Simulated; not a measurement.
# A BaO/NaCl heterostructure: alignment and tunnelling, part 5 of 5

Is the second crystal in BaO/NaCl a barrier for electrons, for holes, or both? The lead is BaO rock salt(001) and the layer set into it NaCl rock salt(001), on a common net of side 3.96 Å (+0.0 % and -1.6 % against typed lattice constants near PBE's). Layer spacings come from each crystal relaxed along the normal on that net, and the joins take the mean spacing. The first steps treat the bulk crystals alone. PBEsol has lattice constants of its own, so the true strain differs.

PBEsol DFT, plane waves, PAW files (the session's first sound run).

So far. Step 12 (Band offsets): The valence offset is -3.42 eV. Inside the windows the averaged potential varies by 0.0025 eV at most, within the program's limit of 0.03 eV. By hand: the valence edge lies +3.779 eV from the mean potential in the first crystal and -0.900 eV in the second, and the means differ by +1.263 eV across the join, so the offset is (-0.900) − (+3.779) + (+1.263) = -3.417 eV. Step 14 (Relaxing the interfaces): The largest force component on a free atom ends at 0.027 eV/Å.

## (15) T(E) with relaxed joins, stack BaO 7 / NaCl 5, barrier thickness 13.96 Å

This step: PBEsol DFT, plane waves, PAW files; ballistic transmission by layer matching, the first crystal as both leads.

T(E) again on the relaxed positions.

Contents of input.yaml:

```yaml
crystal:
  lattice:
    - [3.96, 0.0, 0.0]
    - [0.0, 3.96, 0.0]
    - [0.0, 0.0, 32.9621923523]
  atoms:
    - { symbol: O, position: [0.0, 0.0, 0.0021622921] }
    - { symbol: Ba, position: [0.5, 0.5, 0.002451252] }
    - { symbol: O, position: [0.5, 0.5, 0.0821381563] }
    - { symbol: Ba, position: [0.0, 0.0, 0.0821381563] }
    - { symbol: O, position: [0.0, 0.0, 0.1642763125] }
    - { symbol: Ba, position: [0.5, 0.5, 0.1642763125] }
    - { symbol: O, position: [0.5, 0.5, 0.2464144688] }
    - { symbol: Ba, position: [0.0, 0.0, 0.2464144688] }
    - { symbol: O, position: [0.0, 0.0, 0.3285526251] }
    - { symbol: Ba, position: [0.5, 0.5, 0.3285526251] }
    - { symbol: O, position: [0.5, 0.5, 0.4106907814] }
    - { symbol: Ba, position: [0.0, 0.0, 0.4106907814] }
    - { symbol: O, position: [0.0, 0.0, 0.4906666456] }
    - { symbol: Ba, position: [0.5, 0.5, 0.4903776857] }
    - { symbol: Cl, position: [0.5, 0.5, 0.5819650718] }
    - { symbol: Na, position: [0.0, 0.0, 0.5722740823] }
    - { symbol: Cl, position: [0.0, 0.0, 0.6616161515] }
    - { symbol: Na, position: [0.5, 0.5, 0.6641915717] }
    - { symbol: Cl, position: [0.5, 0.5, 0.7464144688] }
    - { symbol: Na, position: [0.0, 0.0, 0.7464144688] }
    - { symbol: Cl, position: [0.0, 0.0, 0.8312127861] }
    - { symbol: Na, position: [0.5, 0.5, 0.8286373659] }
    - { symbol: Cl, position: [0.5, 0.5, 0.9108638658] }
    - { symbol: Na, position: [0.0, 0.0, 0.9205548553] }
kpoints:
  mp_grid: { grid: [6, 6, 1] }
scf:
  occupations: { method: fixed }
  max_iter: 120
hamiltonian:
  xc: pbesol
output:
  eigenvalues: true
  dos: null
  transmission:
    leads: [[6, 8]]
    kpoints: [[0.0, 0.0]]
    e_range: [-1.5, 3.7]
    de: 0.07
  write_potential: true
  write_density: true
  volumetric_format: npy
checkpoint:
  write: relaxed.run
  compress: false
  write_wavefunctions: false
```

Run with:

```sh
$ dft run input.yaml --threads 8 --pin off --max-ram 20480MiB --backend cpu --events-out ev --progress --plain --runs-dir out
```

Numbers of over 12 decimals in the logs are rounded to 6 here.

Log:

```text
[...]
Crystal: 24 atoms, lattice volume = 516.900 Å³
Basis set: ecut = 420 eV, 10191 PW (Γ)
Bands: 120, of which v1, the nominal top of the filled ones, is band 96 counted from 1 (95 counted from 0)
Symmetry: 16 space group operations
[...]
k-points: 10 of 36
[...]
SCF iter   1: F=—  HF=-57683.680025 eV  |F-HF|=—  |Δ(HF+E_count)|=         —  Δρ=1.14e-2  dr2=6.96e-1  ethr=1.77e-3  ⟨swp⟩=5.5  Hψ=4418  notcnv=0  defer=198
[...]
SCF iter  10: F=-57683.535371 eV  HF=-57683.535371 eV  |F-HF|=2.31e-9  |Δ(HF+E_count)|=   3.71e-9  Δρ=1.32e-6  dr2=9.77e-9  ethr=5.21e-11  ⟨swp⟩=17.7  Hψ=7712  notcnv=0
SCF 1 converged in 10 iterations: F = -57683.535371 eV  dr2 = 9.77e-9
[...]
transmission: 17 of 49 steps passed
transmission: 30 of 49 steps passed
transmission: 43 of 49 steps passed
transmission: 49 of 49 steps passed
SCF converged after 10 iterations
Free energy (F): -57683.535371 eV
[...]
Internal energy: -57683.535371 eV  (E = F + TS)
E sigma→0 (E₀):  -57683.535371 eV
Fermi energy:    6.207529 eV
[...]
--- Band table (eV; the first three rows and the last of 10) ---
  k-point 0: bands = [... 92 lower, 6.0054, 6.0107, 6.0107, 6.2075, 8.1178, 8.3083, 8.6594, 9.1557, ... 20 higher]
  k-point 1: bands = [... 92 lower, 5.7371, 5.7441, 5.7854, 6.1466, 8.7554, 8.9302, 9.2499, 9.6884, ... 20 higher]
  k-point 2: bands = [... 92 lower, 5.2543, 5.6385, 5.6891, 5.9882, 10.3011, 10.3593, 10.4086, 10.5167, ... 20 higher]
  k-point 9: bands = [... 92 lower, 6.1763, 6.1763, 6.1857, 6.1857, 8.3641, 8.3641, 8.8907, 8.8907, ... 20 higher]
--- Transmission ---
  basis      : 137 plane waves across, 49 finite elements along
  points     : 1, as listed
[...]
channels       : 0.000000e0 a spin
[...]
slowest decay  : 0.2413 /Å at (0.0000, 0.0000)
  junction   : crystal 0 to crystal 0, 9.25 to 39.51 Å
    transmission   : 0.000000e0 a spin
[...]
```

Run time: 3.8 s. Hardware: 8 threads of AMD EPYC 9R45, shared host; peak memory 2.9 GiB; 27 s of CPU time.

This step gave:

| Property | Result |
| --- | --- |
| Fermi energy | 6.208 eV |
| gap on the k-mesh | 1.910 eV |
| step of the lead's Hamiltonian over a period | 11.7 meV |

One spin. The transmission, mean over the listed wavevectors by energy, zero at the highest filled level on the SCF mesh:

```csv
energy (eV),"transmission, mean over the listed wavevectors"
-1.5000,0
-1.2200,5.7e-4
-1.0100,3.6e-4
-0.7300,1.8e-4
-0.5200,9.7e-5
-0.2400,6.6e-7
-0.0300,5.8e-8
0.2500,0
0.5300,0
0.7400,0
1.0200,0
1.2300,0
1.5100,0
1.7200,0
2.0000,2.4e-13
2.2800,9.8e-13
2.4900,2.6e-12
2.7700,9.8e-12
2.9800,2.7e-11
3.2600,1.1e-10
3.4700,0.172
```

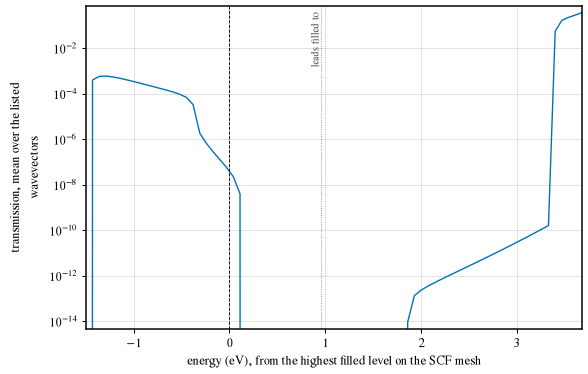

Transmission, mean over the listed wavevectors against energy.

At the listed wavevectors the lead's channels close after +0.11 eV and open again at +1.86 eV (grid energies). At +2.06 eV, 0.2 eV over the upper of these grid energies, the mean transmission is 3.4e-13, and at -0.09 eV it is 1.2e-7. In the worse lead the potential repeats within 12 meV, which the program lets pass.

## (16) Band offsets on the relaxed joins

This step: Band offsets by the line-up of averaged potentials, PBEsol DFT, plane waves, PAW files.

The spacings at the joins set the interface dipole, so the alignment is repeated on the relaxed stack.

Contents of align.yaml:

```yaml
offset:
  left: { bulk: { run: BaO.run }, window: [6.115, 11.53], period: 2.7075 }
  right: { bulk: { run: NaCl.run }, window: [22.953, 27.607], period: 2.802 }
  interface: { run: relaxed.run, axis: 3 }
```

Run with:

```sh
$ dft align-bands align.yaml -- --threads 8 --pin off
```

Log:

```text
valence offset -2.138 eV, conduction offset +1.153 eV (right less left)
[...]
line-up +2.5414 eV
  of the cell's run: the potential's macroscopic average varies by 0.3545 eV from 22.953 to 27.607 Å, more than 0.03 eV: the crystal is too thin there to have an interior, or the window reaches out of it, or the period is not the layers'
```

Wall time 0.05 s (8 threads).

Numbers from this step:

```
valence offset                                 : -2.138 eV
conduction offset                              : 1.153 eV
step of the mean potential                     : 2.541 eV
climb of the potential across the left window  : -0.004460 eV
climb of the potential across the right window : 0.2812 eV
```

The valence offset is -2.14 eV. The program warns that the averaged potential varies by up to 0.35 eV inside a window, over its limit of 0.03 eV, so these middles are not quite bulk-like. By hand: the valence edge lies +3.779 eV from the mean potential in the first crystal and -0.900 eV in the second, and the means differ by +2.541 eV across the join, so the offset is (-0.900) − (+3.779) + (+2.541) = -2.138 eV.

## (17) Results

| Quantity | Value |
| --- | --- |
| valence-band offset (barrier less lead) | -3.42 eV |
| conduction-band offset (barrier less lead) | -0.126 eV |
| valence-band offset, relaxed joins | -2.14 eV |
| conduction-band offset, relaxed joins | 1.15 eV |

What this shows: On joins as laid the valence offset is -3.42 eV and the conduction offset -0.13 eV. The gaps are staggered (type II): the layer blocks holes and collects electrons. Relaxing the joins moves the cell's gap from 1.97 to 1.91 eV. The offsets join the lowest edges, whatever their valley, so carriers of one wavevector can meet a higher barrier. On relaxed joins the offsets are -2.14 and +1.15 eV, which changes the type of alignment. A semilocal functional narrows gaps, and that error enters the offsets. The transmission is the mean over the listed wavevectors alone, without spin-orbit coupling.

[Logs are printed without paths, hosts, clocks, repeated set-up lines and the standing remarks that a program may print on its own settings, such as how far it seeks lower states.]

[Hosts, paths, dates, database ids (printed as entryN), source tags and the programs' standing remarks are cut or masked in the printed files.]
